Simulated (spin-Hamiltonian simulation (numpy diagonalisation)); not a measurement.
# EPR of an aluminium centre as the crystal turns

Each point is a computed resonance of a spin-1/2 centre with an aluminium nucleus at 94 GHz for one direction of the field in the zy plane. Spin S = 1/2; g = 2.0080, 1.9895 and 1.9908 along x, y and z; A⊥(²⁷Al) = 326 MHz and A∥(²⁷Al) = 442 MHz.

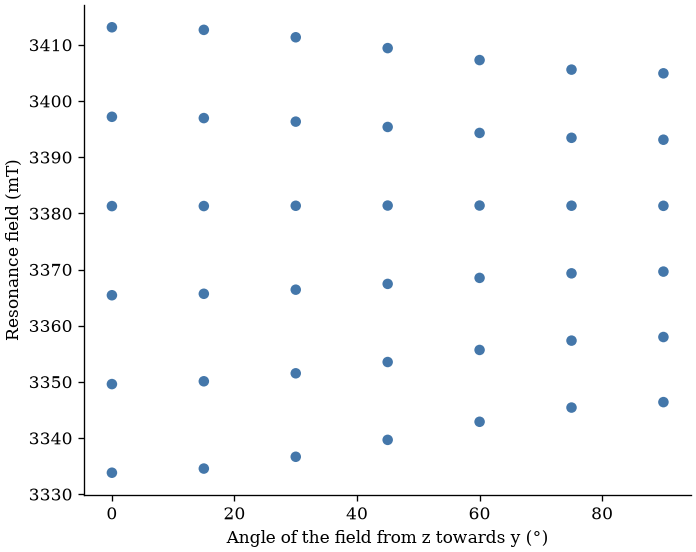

The ²⁷Al nucleus, with spin 5/2, splits the resonance into six. With the field along z the lines run from 3333.8 to 3413.1 mT, so |A| = g μ_B ΔB/h = 442 MHz for a mean step of 15.86 mT. With the field along y the lines run from 3346.4 to 3404.9 mT, so |A| = g μ_B ΔB/h = 326 MHz for a mean step of 11.71 mT.
